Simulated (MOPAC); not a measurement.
# CH4BF2N (SMILES CNB(F)F): PM6-DH2

Aim: the adiabatic ionisation energy of CH4BF2N at PM6-DH2, from 2 runs. 

The results are computed with MOPAC 23.2.5.

9 further runs of the same task are left out: 9 set aside as unsound or not needed.

## 1. The molecule

CH4BF2N: 9 atoms, total charge 0, spin state singlet. As SMILES, `CNB(F)F`. All atoms were displaced at random from a relaxed shape. The run starts from this shape.

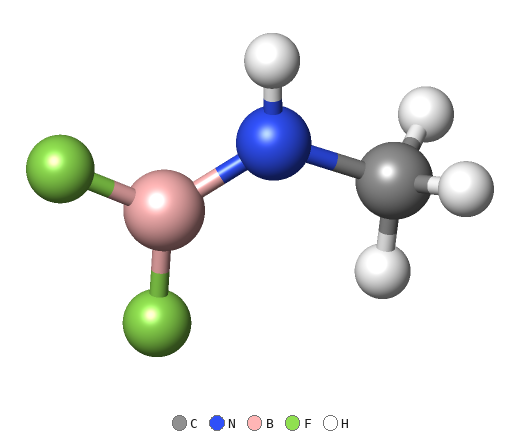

Viewed from a chosen angle; carbon grey, nitrogen blue, boron pink, fluorine green, hydrogen white.

## 2. A geometry optimisation at PM6-DH2

File calc.mop:

```
GNORM=0.05 MULLIK DISP BONDS CYCLES=300 PM6-DH2 THREADS=1 AUX(PRECISION=6)
CH4BF2N, PM6-DH2
CNB(F)F
C     -1.146814 +1    -0.225596 +1    -0.072252 +1
N      0.130917 +1     0.289047 +1     0.455643 +1
B      1.369567 +1     0.115572 +1    -0.136243 +1
F      1.536238 +1    -0.529263 +1    -1.312498 +1
F      2.463730 +1     0.628995 +1     0.411562 +1
H     -1.852517 +1     0.595499 +1    -0.265137 +1
H     -0.949373 +1    -0.739842 +1    -1.011825 +1
H     -1.607054 +1    -0.937428 +1     0.617760 +1
H      0.082817 +1     0.785429 +1     1.321622 +1
```

Command:

```
$ mopac calc.mop
```

calc.out:

```text
MOPAC v23.2.5
PM6-DH2 CALCULATION RESULTS
[...]
 *  GNORM      - EXIT WHEN GRADIENT NORM DROPS BELOW 0.050
[...]
           Empirical Formula: C H4 N B F2  =     9 atoms
      MOLECULAR POINT GROUP   :   Cs
[...]
 CYCLE:     1 TIME:   0.000 TIME LEFT:  2.00D  GRAD.:    53.583 HEAT: -200.6562
[...]
 CYCLE:    26 TIME:   0.004 TIME LEFT:  2.00D  GRAD.:     0.039 HEAT: -202.5014
[...]
     SCF FIELD WAS ACHIEVED
[...]
                              SUM =       -202.50140 KCAL/MOL = FINAL HEAT OF FORMATION
          TOTAL ENERGY            =      -1358.61005 EV
          ELECTRONIC ENERGY       =      -3507.70920 EV
          CORE-CORE REPULSION     =       2149.09915 EV
          COSMO AREA              =        105.83 SQUARE ANGSTROMS
          COSMO VOLUME            =         89.06 CUBIC ANGSTROMS
          GRADIENT NORM           =          0.03916          =       0.01305 PER ATOM
          IONIZATION POTENTIAL    =         10.126216 EV
          HOMO LUMO ENERGIES (EV) =        -10.126  1.203
          NO. OF FILLED LEVELS    =         15
          MOLECULAR WEIGHT        =         78.8561         POINT GROUP:  Cs
[...]
                             CARTESIAN COORDINATES
   1    C       -1.150681671    -0.226484467    -0.073883629
   2    N        0.101119115     0.297448403     0.486108664
   3    B        1.350947954     0.125287396    -0.141806477
   4    F        1.582999661    -0.513839795    -1.293342267
   5    F        2.493620547     0.604047161     0.368634491
   6    H       -1.869757283     0.589865133    -0.270960648
   7    H       -0.993537184    -0.756309083    -1.030278676
   8    H       -1.625808346    -0.944604145     0.619608424
   9    H        0.015592716     0.795988683     1.357539413
           Empirical Formula: C H4 N B F2  =     9 atoms
      MOLECULAR POINT GROUP   :   Cs
[...]
              NET ATOMIC CHARGES AND DIPOLE CONTRIBUTIONS
  ATOM NO.   TYPE          CHARGE      No. of ELECS.   s-Pop       p-Pop
    1          C          -0.285838        4.2858     1.08147     3.20437
    2          N          -0.454239        5.4542     1.46201     3.99223
    3          B           0.597264        2.4027     0.87300     1.52974
    4          F          -0.282633        7.2826     1.95062     5.33201
    5          F          -0.287788        7.2878     1.95110     5.33669
    6          H           0.144116        0.8559     0.85588
    7          H           0.164001        0.8360     0.83600
    8          H           0.144160        0.8558     0.85584
    9          H           0.260957        0.7390     0.73904
 DIPOLE           X         Y         Z       TOTAL
 POINT-CHG.    -3.544     0.040     1.012     3.686
 HYBRID         0.057     0.126     0.198     0.242
 SUM           -3.488     0.166     1.210     3.695
[...]
 * JOB ENDED NORMALLY *
[...]
```

Wall time 0.08 s (1 thread of Arm Neoverse N1, shared host).

Step by step:

| step | energy from the first frame kept (eV) | largest force (eV/Å) |
| --- | --- | --- |
| 0 | 0.0000 | 1.3530 |
| 2 | -0.0460 | 0.7210 |
| 4 | -0.0661 | 0.3727 |
| 6 | -0.0727 | 0.4154 |
| 8 | -0.0768 | 0.3186 |
| 10 | -0.0793 | 0.0805 |
| 12 | -0.0798 | 0.0300 |
| 14 | -0.0799 | 0.0137 |
| 16 | -0.0799 | 0.0122 |
| 18 | -0.0800 | 0.0075 |
| 20 | -0.0800 | 0.0054 |
| 22 | -0.0800 | 0.0022 |
| 24 | -0.0800 | 0.0013 |
| 25 | -0.0800 | 0.0010 |

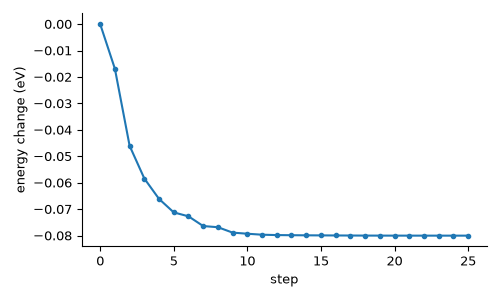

Energy along the run.

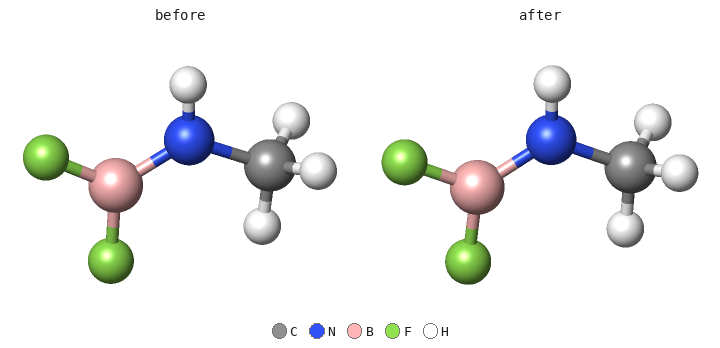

Before and after, at one scale.

After the run. Bond lengths: C1–N2 1.468 Å, N2–B3 1.409 Å, B3–F4 1.337 Å, B3–F5 1.340 Å, C1–H6 1.106 Å, C1–H7 1.105 Å, C1–H8 1.106 Å, N2–H9 1.008 Å. Some angles: C1–N2–B3 122.9°, N2–B3–F4 126.6°, N2–B3–F5 122.9°, F4–B3–F5 110.5°, C1–N2–H9 115.7°, B3–N2–H9 121.4°, N2–C1–H6 111.0°, N2–C1–H7 112.3°, N2–C1–H8 111.0°, H6–C1–H7 107.0°.

## 3. The doublet cation: a geometry optimisation at PM6-DH2

File run.mop:

```
PM6-DH2 DOUBLET GNORM=0.05 CYCLES=300 CHARGE=1 UHF DISP THREADS=1 AUX(PRECISION=6)


C     -1.150682 1    -0.226484 1    -0.073884 1
N      0.101119 1     0.297448 1     0.486109 1
B      1.350948 1     0.125287 1    -0.141806 1
F      1.583000 1    -0.513840 1    -1.293342 1
F      2.493621 1     0.604047 1     0.368634 1
H     -1.869757 1     0.589865 1    -0.270961 1
H     -0.993537 1    -0.756309 1    -1.030279 1
H     -1.625808 1    -0.944604 1     0.619608 1
H      0.015593 1     0.795989 1     1.357539 1
```

Command:

```
$ mopac run.mop
```

run.out, shortened:

```text
MOPAC v23.2.5
PM6-DH2 CALCULATION RESULTS
[...]
 *  GNORM      - EXIT WHEN GRADIENT NORM DROPS BELOW 0.050
[...]
           Empirical Formula: C H4 N B F2  =     9 atoms
      MOLECULAR POINT GROUP   :   Cs
[...]
 CYCLE:     1 TIME:   0.004 TIME LEFT:  2.00D  GRAD.:   210.480 HEAT:  17.84270
[...]
 CYCLE:    24 TIME:   0.004 TIME LEFT:  2.00D  GRAD.:     0.028 HEAT:  6.824552
[...]
     SCF FIELD WAS ACHIEVED
[...]
                              SUM =          6.82455 KCAL/MOL = FINAL HEAT OF FORMATION
          TOTAL ENERGY            =      -1349.53159 EV
          ELECTRONIC ENERGY       =      -3482.05895 EV
          CORE-CORE REPULSION     =       2132.52736 EV
          COSMO AREA              =        106.80 SQUARE ANGSTROMS
          COSMO VOLUME            =         89.74 CUBIC ANGSTROMS
          GRADIENT NORM           =          0.02762          =       0.00921 PER ATOM
          IONIZATION POTENTIAL    =         18.096559 EV
          ALPHA SOMO LUMO (EV)    =        -18.097 -5.642
          BETA  SOMO LUMO (EV)    =        -18.914 -8.057
          NO. OF ALPHA ELECTRONS  =         15
          NO. OF BETA  ELECTRONS  =         14
          MOLECULAR WEIGHT        =         78.8561         POINT GROUP:  Cs
[...]
                             CARTESIAN COORDINATES
[...]
              NET ATOMIC CHARGES AND DIPOLE CONTRIBUTIONS
  ATOM NO.   TYPE          CHARGE      No. of ELECS.   s-Pop       p-Pop
    1          C          -0.462384        4.4624     1.10090     3.36149
    2          N          -0.022018        5.0220     1.50406     3.51796
    3          B           0.832060        2.1679     0.86135     1.30658
    4          F          -0.206332        7.2063     1.94708     5.25925
    5          F          -0.206964        7.2070     1.94745     5.25951
    6          H           0.266649        0.7334     0.73335
    7          H           0.244408        0.7556     0.75559
    8          H           0.267731        0.7323     0.73227
    9          H           0.286851        0.7131     0.71315
 DIPOLE           X         Y         Z       TOTAL
 POINT-CHG.    -6.168     0.320     2.202     6.557
 HYBRID        -0.213     0.192     0.384     0.479
 SUM           -6.381     0.511     2.586     6.904
[...]
                    (S**2)  =    0.761418
[...]
 * JOB ENDED NORMALLY *
[...]
```

Wall time 0.1 s (1 thread of Arm Neoverse N1, shared host).

Step by step:

| step | energy from the first frame kept (eV) | largest force (eV/Å) |
| --- | --- | --- |
| 0 | 0.0000 | 6.6229 |
| 1 | -0.3905 | 1.7958 |
| 2 | -0.4082 | 0.8458 |
| 3 | -0.4323 | 0.7891 |
| 4 | -0.4440 | 0.3407 |
| 5 | -0.4482 | 0.4469 |
| 6 | -0.4513 | 0.3484 |
| 7 | -0.4538 | 0.1018 |
| 8 | -0.4546 | 0.0845 |
| 9 | -0.4551 | 0.0735 |
| 10 | -0.4769 | 0.1241 |
| 11 | -0.4771 | 0.0592 |
| 12 | -0.4773 | 0.0363 |
| 13 | -0.4775 | 0.0245 |
| 14 | -0.4775 | 0.0155 |
| 15 | -0.4776 | 0.0155 |
| 16 | -0.4777 | 0.0165 |
| 17 | -0.4777 | 0.0152 |
| 18 | -0.4778 | 0.0138 |
| 19 | -0.4778 | 0.0061 |
| 20 | -0.4778 | 0.0037 |
| 21 | -0.4778 | 0.0024 |
| 22 | -0.4778 | 0.0014 |
| 23 | -0.4778 | 0.0006 |

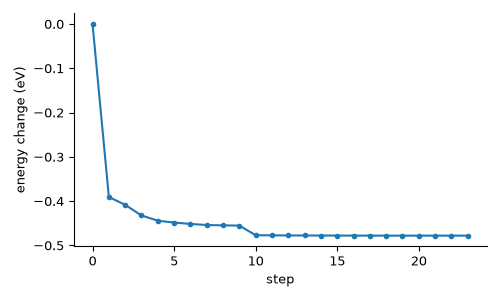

Energy along the run.

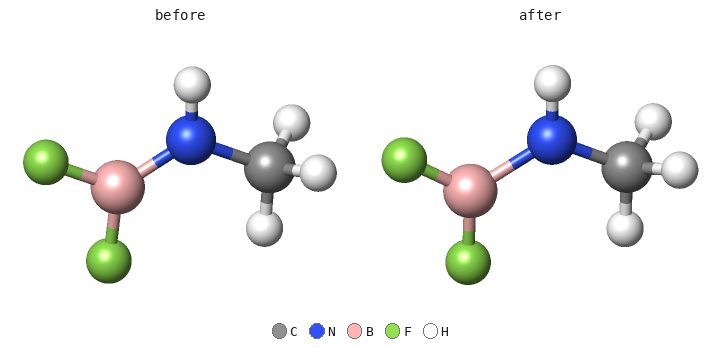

Before and after, at one scale.

After the run. Bond lengths: C1–N2 1.414 Å, N2–B3 1.558 Å, B3–F4 1.301 Å, B3–F5 1.302 Å, C1–H6 1.132 Å, C1–H7 1.118 Å, C1–H8 1.133 Å, N2–H9 1.029 Å. Some angles: C1–N2–B3 122.8°, N2–B3–F4 121.1°, N2–B3–F5 117.9°, F4–B3–F5 121.0°, C1–N2–H9 117.2°, B3–N2–H9 120.1°, N2–C1–H6 113.1°, N2–C1–H7 115.9°, N2–C1–H8 113.0°, H6–C1–H7 106.4°.

## 4. Summary of results

Level: PM6-DH2.

```
                                                               quantity            value
                                run 1, PM6-DH2: total energy at the end     -49.92800 Eh
                                          run 1, PM6-DH2: dipole moment           3.70 D
                                            run 1, PM6-DH2: HOMO energy        -10.13 eV
                                            run 1, PM6-DH2: LUMO energy          1.20 eV
                                          run 1, PM6-DH2: HOMO–LUMO gap         11.33 eV
                                      run 1, PM6-DH2: dispersion energy     -1.27 kJ/mol
                                      run 1, PM6-DH2: heat of formation  -202.5 kcal/mol
                                doublet cation: total energy at the end     -49.59437 Eh
                             doublet cation: HOMO energy (over α and β)        -18.10 eV
                             doublet cation: LUMO energy (over α and β)         -8.06 eV
                                      doublet cation: dispersion energy     -1.39 kJ/mol
                                      doublet cation: heat of formation     6.8 kcal/mol
                                                   doublet cation: ⟨S²⟩            0.761
adiabatic ionisation energy (to the doublet cation, no zero-point term)         9.077 eV
```

What this shows: The adiabatic ionisation energy (to the doublet cation, no zero-point term) is 9.08 eV (209 kcal/mol). The optimisation (run 1, PM6-DH2) took 25 steps and changed the energy by -0.080 eV. Mulliken charges (run 1, PM6-DH2) run from -0.65 on N2 to +0.76 on B3. The optimisation (doublet cation) took 23 steps and changed the energy by -0.478 eV.
